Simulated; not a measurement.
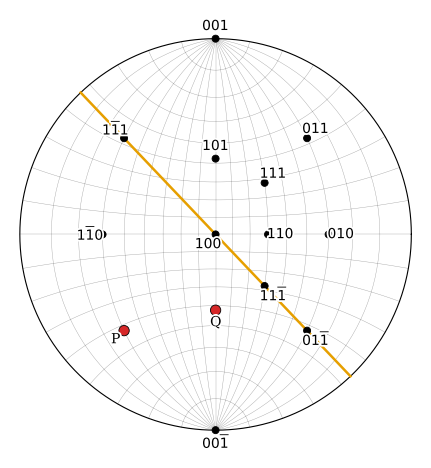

Stereographic projection of plane normals (upper hemisphere) centred on (1 0 0). Crystal: ThP, the end point of a relaxation with DFT PBE, scalar-relativistic, plane waves, PAW; the starting structure was generated, so it need not be a known form of this composition. All values are computed from the atomic coordinates in the standard setting (tolerance 0.002 Å).

a = 3.951 Å, b = 3.951 Å, c = 3.757 Å, α = 90.00°, β = 90.00°, γ = 120.00°.

Index the poles marked P, Q.

Answer. P is (1 −1 −1), in four indices (1 −1 0 −1), 68.3° from the centre; Q is (1 0 −1), in four indices (1 0 −1 −1), 42.3° from the centre.

Which zone does the coloured great circle trace?

Answer. The zone [0 1 1]: its poles satisfy k + l = 0.

What is the angle between the normals of (1 1 0) and (1 −1 1), and what are their d_hkl = 1/|g|?

Answer. 90.0°; d = 1.976 Å and 2.530 Å.

Run time: the PBE elastic-constant run behind this (2 atoms in its input) took 2.3 min on 2 threads (processor not recorded). The program was a development build.
